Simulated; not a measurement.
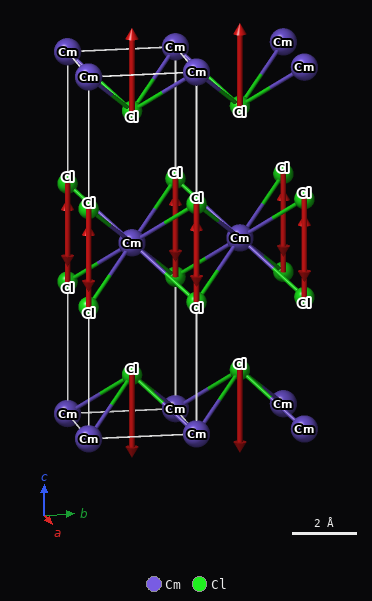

A relaxation of a crystal of CmCl₂ (built on the MoSi2 type) (coarse preliminary run). The starting structure is drawn; red arrows show the displacements (the part carried along by the change of the cell is left out), 50 times their true length.

A ball-and-stick model of the conventional cell (2 times the calculation's cell), repeated 1 × 2 × 1 with one cell outlined, seen slightly off an axis. Lengths and directions refer to the drawn axes.

Case: volume 23.274 Å^3/atom.

Method: DFT PBEsol, scalar-relativistic, plane waves, PAW.

Input
```yaml
crystal:
  lattice:
    - [-1.7276676251, 1.7276676251, 5.8479500922]
    - [1.7276676251, -1.7276676251, 5.8479500922]
    - [1.7276676251, 1.7276676251, -5.8479500922]
  atoms:
    - { symbol: Cm, position: [0.0, 0.0, 0.0], spin: 7.27 }
    - { symbol: Cl, position: [0.3645443609, 0.3645443609, 0.0] }
    - { symbol: Cl, position: [0.6354556391, 0.6354556391, 0.0] }
basis:
  ecutwfc: 420
  ecutrho_ratio: 4
kpoints:
  mp_grid: { grid: [8, 8, 8] }
hamiltonian:
  xc: pbesol
scf:
  occupations: { method: gaussian, width: 0.05 }
output:
  forces: true
  stress: true
  eigenvalues: true
  populations: true
magnetization:
  spin_polarized: true
relax:
  f_tol: 0.04
  max_steps: 40
  cell: { stress_tol: 0.4, fix: [volume] }
```

Question: What did the optimiser do to the structure, and how much energy did it gain?

Answer: Over 2 accepted moves (3 points after the start) the energy falls by 6.1 meV per atom. Largest force component: 0.23 eV/Å at the start, 0.0085 eV/Å at the end. Pressure: −1.35 GPa at the start and 0.37 GPa at the end. The SCF was repeated once at an unchanged geometry on a basis and grid sized afresh for the cell, which shifted the energy by less than 0.05 meV per atom at most. The largest moves relative to the cell, 0.054 Å, are those of Cl2 and Cl3. Cl2 goes along +c. Cm stays in place. The drawn cell changes at constant volume: a = b 3.455 → 3.416 Å (−1.1 %), c 11.696 → 11.963 Å (+2.3 %). Among the contacts that change: Cm1–Cl2 2.912 → 2.879 Å. The space group stays I4/mmm (No. 139). The run may lie on a higher electronic state than the lowest, so the end point isn't shown to be the ground-state structure.

The PBEsol fixed-volume relaxation behind this (3 atoms in its input) took 70 s of wall time on 4 threads (processor not recorded). The program was a development build.
